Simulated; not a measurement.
# 1T-ZnBr₂ monolayer: how its atoms lie

1T-ZnBr₂ monolayer; a = 3.743 Å in the plane. This is the relaxed structure, by PBE with D3(BJ) dispersion.

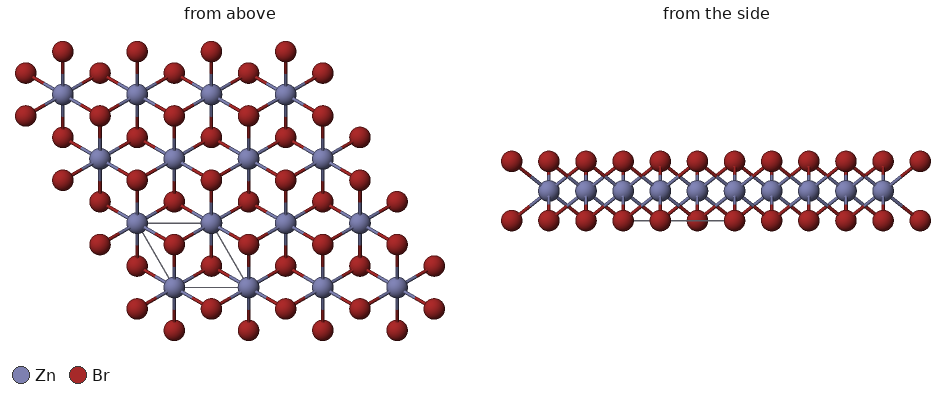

From bottom to top the planes hold Br, Zn, Br, and the layer measures 2.99 Å from the lowest to the highest nuclei. Around each Zn lie six Br, at the corners of an octahedron, 2.63 Å away. Seen from above, the upper and lower neighbours of Zn show at different places, turned by about 60°, which tells the octahedron from a prism.

The run (cell relaxation, PBE-D3(BJ), ZnBr2, 3 atoms, k-mesh 12×12×1, cutoff 420 eV) took 64 s on 2 threads of Intel Xeon at 2.70GHz, shared host.
